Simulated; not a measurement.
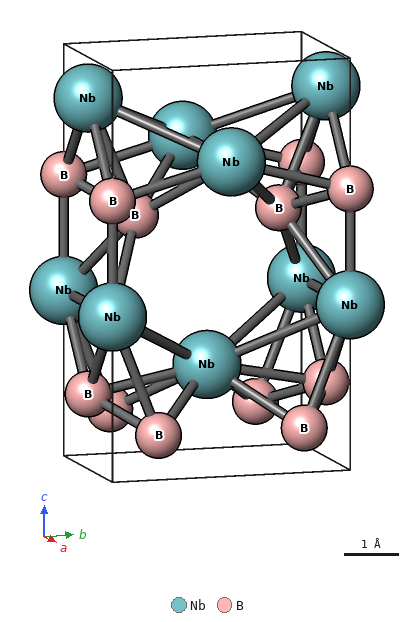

*The structure (ball-and-stick view of the cell of the calculation, seen slightly off an axis). An atom can appear more than once, as a periodic image.*

# Single-point calculation, with input and output: Nb2B3

System: Nb2B3 (10 atoms in the cell).
Method: DFT PBE, scalar-relativistic, plane waves, PAW, no spin polarisation.

The structure was made by a generator, so it may or may not be a known phase. Figures and captions count atoms from 1; the log counts them from 0 in places.

**Input file**
```yaml
crystal:
  lattice:
    - [3.0928732203, 0.0, 0.0]
    - [0.0, 4.6286892858, 0.0]
    - [0.0, 0.0, 7.7737637522]
  atoms:
    - { symbol: Nb, position: [0.5, 0.5, 0.2390238366] }
    - { symbol: Nb, position: [0.0, 0.5, 0.7631317013] }
    - { symbol: Nb, position: [0.0, 0.0, 0.4014115758] }
    - { symbol: Nb, position: [0.5, 0.0, 0.9007127365] }
    - { symbol: B, position: [0.0, 0.806422153, 0.1079701633] }
    - { symbol: B, position: [0.5, 0.8007525958, 0.6105403357] }
    - { symbol: B, position: [0.5, 0.0, 0.1819642926] }
    - { symbol: B, position: [0.0, 0.0, 0.6827204146] }
    - { symbol: B, position: [0.0, 0.193577847, 0.1079701633] }
    - { symbol: B, position: [0.5, 0.1992474042, 0.6105403357] }
basis:
  ecutwfc: 420
kpoints:
  mp_grid: { grid: [6, 4, 2] }
hamiltonian:
  xc: pbe
scf:
  occupations: { method: gaussian, width: 0.1 }
  lower_state_search: "off"
output:
  forces: true
  stress: true
  eigenvalues: true
```

Command:
```bash
dft run input.yaml --threads 1 --pin off --max-ram 2560MiB --backend cpu --events-out ev --progress --plain --runs-dir out
```

**The program's output**
```
Engine: dft, aarch64-unknown-linux-gnu
Pseudopotentials: kind: paw
Pseudopotential: Nb, paw, valence charge 13, recommended cutoff 420 eV (normal), Nb.paw
Pseudopotential: B, paw, valence charge 3, recommended cutoff 420 eV (normal), B.paw
Functional definition: PBE
  parameter kappa = 0.804
  parameter beta = 0.06672455060314922
  exchange = pbe_x(kappa = kappa, mu = beta*pi^2/3)
  correlation = pbe_c(beta = beta)
Crystal: 10 atoms, lattice volume = 111.289 Å³
Basis set: ecut = 420 eV, 2157 PW (Γ), exchange–correlation on 48×64×108 points (8 copies of the dense FFT grid, shifted against one another)
Bands: 45, of which v1, the nominal top of the filled ones, is band 35 counted from 1 (34 counted from 0)
Symmetry: 4 space group operations
Space group: Pmm2 (ITA 25), of the structure as read, at distance tolerance 4.8e-5 Å
k-points: 24 of 48
Non-local potential: Nb, projectors of the file, l = 0: 3, l = 1: 2, l = 2: 2, l = 3: 1
Non-local potential: B, projectors of the file, l = 0: 2, l = 1: 2, l = 2: 1
PAW form: soft (Blöchl's): semilocal exchange-correlation on the pseudo side does not see the compensation charge
PAW one-centre angular grid: Nb, 590 points (default); XC on 64 Gauss nodes
PAW one-centre angular grid: B, 110 points (default); XC on 64 Gauss nodes
Initial density: superposition of atomic densities (neutral atoms: chi_scale 0, normalization atom), corrected by the library's trained network
Initial wavefunctions: pseudopotential atomic-orbital guess
Functional: x = pbe(κ = 0.804, μ = 0.2195149727645171), c = pbe(β = 0.06672455060314922)
SCF iter   1: F=—  HF=-19146.875097 eV  |F-HF|=—  |Δ(HF+E_count)|=         —  Δρ=5.98e-3  dr2=4.11e-2  ethr=1.77e-3  ⟨swp⟩=6.2  Hψ=4466  notcnv=0
preconditioner: auto → Kerker (q_TF=auto, 2.525 Å⁻¹)  [metal: Δε(μ)=0.029 eV  Ē_g=6.931 eV  σ=0.100 eV  W_gap=0.16  n_scr=26 (ndim 8)  ℏωp=21.7 eV  f_vac=0.000  D(μ)=5.14/eV (n_scr^D=48)]
SCF iter   2: F=—  HF=-19146.870270 eV  |F-HF|=—  |Δ(HF+E_count)|=   4.83e-3  Δρ=3.50e-3  dr2=1.48e-2  ethr=5.87e-5  ⟨swp⟩=1.0  Hψ=1273  notcnv=0  defer=1
SCF iter   3: F=—  HF=-19146.868004 eV  |F-HF|=—  |Δ(HF+E_count)|=   2.27e-3  Δρ=4.28e-4  dr2=2.38e-4  ethr=2.11e-5  ⟨swp⟩=2.0  Hψ=1453  notcnv=0  defer=1
SCF iter   4: F=—  HF=-19146.867996 eV  |F-HF|=—  |Δ(HF+E_count)|=   8.80e-6  Δρ=9.44e-5  dr2=1.45e-5  ethr=3.39e-7  ⟨swp⟩=2.1  Hψ=1406  notcnv=0  defer=1
SCF iter   5: F=—  HF=-19146.868017 eV  |F-HF|=—  |Δ(HF+E_count)|=   2.10e-5  Δρ=2.46e-5  dr2=1.10e-6  ethr=2.07e-8  ⟨swp⟩=2.1  Hψ=1414  notcnv=0  defer=1
SCF iter   6: F=-19146.868016 eV  HF=-19146.868017 eV  |F-HF|=4.79e-8  |Δ(HF+E_count)|=   1.17e-8  Δρ=6.02e-6  dr2=9.21e-8  ethr=1.43e-10  ⟨swp⟩=10.0  Hψ=4831  notcnv=0
SCF 1 converged in 6 iterations: F = -19146.868016 eV  dr2 = 9.21e-8
  greatest PAW one-centre occupation: 0.998 electrons in one spin orbital (limit 2), on the Nb atom at site 3 (counted from 0), in its partial waves of l = 0
SCF converged after 6 iterations
Free energy (F): -19146.868016 eV
Harris-Foulkes:  -19146.868017 eV  (|F-HF|=4.79e-8)
Internal energy: -19146.841116 eV  (E = F + TS)
E sigma→0 (E₀):  -19146.854566 eV
Entropy (-TS):   -0.026901 eV (-2.690 meV/atom)
Fermi energy:    15.998110 eV
--- Per-component energies (eV) ---
  E_band       = -259.662103
  E_kinetic    = 1878.992761
  E_local      = -3339.944076  (includes V_loc(G=0)·N_el)
  E_nonlocal   = 542.435854
  E_hartree    = 1095.347318
  E_xc         = -899.897614
  E_vxc        = -1087.459427  (∫ρ·V_xc dr)
  E_paw        = -12763.956397  (= ΣΔE_a)
  E_vpaw       = -444.378751  (= ΣTr[D̂ρ^β])
  E_aug_tail   = 0.000014  (compensation charges beyond the density's cutoff)
  E_ewald      = -5659.818976
  E_smearing   = -0.026901  (= −TS)
  E_closure    = 0.000000  (closes the sum)
  Σ components = -19146.868016   (vs F -19146.868016, Δ=0.00e0)
--- Forces (eV/Å), atoms counted from 1 ---
  atom   1  Nb     0.00000000     0.00000000    -0.11871559
  atom   2  Nb     0.00000000     0.00000000    -0.28761030
  atom   3  Nb     0.00000000     0.00000000    -0.32264787
  atom   4  Nb     0.00000000     0.00000000    -0.30015695
  atom   5  B      0.00000000     0.34820662     0.08594585
  atom   6  B      0.00000000     0.37093974     0.29290782
  atom   7  B      0.00000000     0.00000000     0.18626556
  atom   8  B      0.00000000     0.00000000     0.08510833
  atom   9  B      0.00000000    -0.34820662     0.08594585
  atom  10  B      0.00000000    -0.37093974     0.29290782
  max |Σ_I F_I| component: 4.95e-5 eV/Å
--- Stress (GPa, compression-positive) ---
        1.987838       0.000000       0.000000
        0.000000       4.149444       0.000000
        0.000000       0.000000       1.955984
  P = ⅓ Tr σ = 2.6978 GPa (26.978 kbar)
--- Band table (eV; the first three rows and the last of 24) ---
  k-point 0: bands = ["-39.3446", "-39.2469", "-38.9661", "-38.8892", "-15.7126", "-15.5924", "-15.5440", "-15.4638", "-15.4145", "-15.2936", "-15.1221", "-15.0413", "-14.9213", "-14.8022", "-14.7911", "-14.7533", "2.1828", "3.6766", "8.2843", "8.7252", "9.5937", "9.7651", "10.5779", "10.9887", "11.2602", "11.6722", "12.0662", "12.5083", "13.5469", "13.5900", "14.3370", "14.5138", "14.6132", "15.3060", "15.7529", "16.0723", "16.6167", "16.8793", "17.1172", "17.1749", "17.5932", "17.6296", "17.8709", "18.2538", "19.2264"]
  k-point 1: bands = ["-39.3445", "-39.2470", "-38.9660", "-38.8892", "-15.7080", "-15.5985", "-15.5448", "-15.4674", "-15.3849", "-15.3194", "-15.1214", "-15.0421", "-14.9158", "-14.8062", "-14.7910", "-14.7533", "2.7392", "2.9026", "9.0679", "9.2656", "9.4029", "9.5888", "10.1993", "10.3608", "11.0988", "11.2539", "12.2858", "12.4369", "14.0782", "14.4359", "14.5106", "14.5832", "14.6066", "14.8199", "16.1121", "16.5298", "16.5455", "16.7262", "16.8892", "16.9846", "17.1208", "17.9882", "18.0352", "18.4320", "18.6678"]
  k-point 2: bands = ["-39.3396", "-39.2423", "-38.9708", "-38.8945", "-15.7218", "-15.6301", "-15.5521", "-15.4768", "-15.2948", "-15.2653", "-15.0994", "-15.0221", "-14.9512", "-14.8622", "-14.8109", "-14.7766", "2.3898", "3.8220", "7.7957", "8.1630", "8.7470", "10.4209", "11.0996", "11.3298", "11.8220", "11.8487", "12.1148", "12.7612", "13.0664", "13.4305", "13.8344", "14.6260", "14.9670", "15.6191", "15.6408", "16.1679", "16.2810", "16.7219", "17.1111", "17.2953", "17.3030", "17.6522", "18.2585", "18.4531", "19.1985"]
  k-point 23: bands = ["-39.2914", "-39.1937", "-38.9300", "-38.8530", "-15.7150", "-15.6662", "-15.6192", "-15.5775", "-15.4739", "-15.3834", "-15.3188", "-15.2600", "-15.1183", "-15.0749", "-14.9263", "-14.8287", "4.4793", "4.6796", "6.8601", "6.8683", "9.2550", "9.2640", "10.4444", "10.5792", "10.8525", "10.9125", "12.6467", "12.7765", "13.1641", "13.1821", "13.5645", "13.7463", "14.5104", "14.7115", "15.7038", "15.8209", "17.1023", "17.2439", "17.6207", "18.0276", "18.5351", "18.6615", "19.6901", "19.8851", "19.9307"]
```

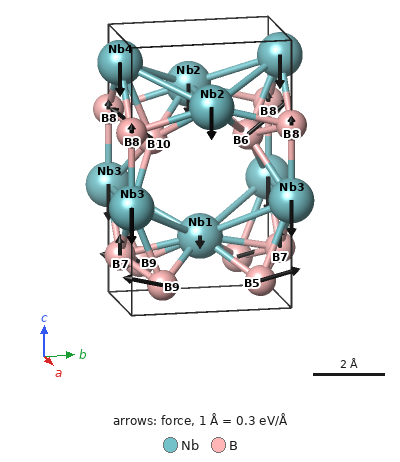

*Forces on the atoms as black arrows (ball-and-stick view of the cell of the calculation, seen slightly off an axis; atoms are numbered from 1 in the order of the input).*

The largest act on B6, B10 (0.47 eV/Å); B5, B9 (0.36 eV/Å); Nb3 (0.32 eV/Å); Nb4 (0.30 eV/Å), among others. The geometry is not a stationary point of this energy.

**Results in brief**

- outcome: converged
- space group (tolerance 0.01 Å): Pmm2 (25)
- electrons treated: 70
- free energy: −19146.8680 eV
- Fermi energy: 15.998 eV
- gap on the k-point mesh: none (metallic)
- pressure: 2.70 GPa
- largest force (length of the vector): 0.473 eV/Å
- hardware: 1 thread of Arm Neoverse V2, 24 GiB of memory available, shared host
- wall time: 7.1 s
- peak memory: 0.35 GiB
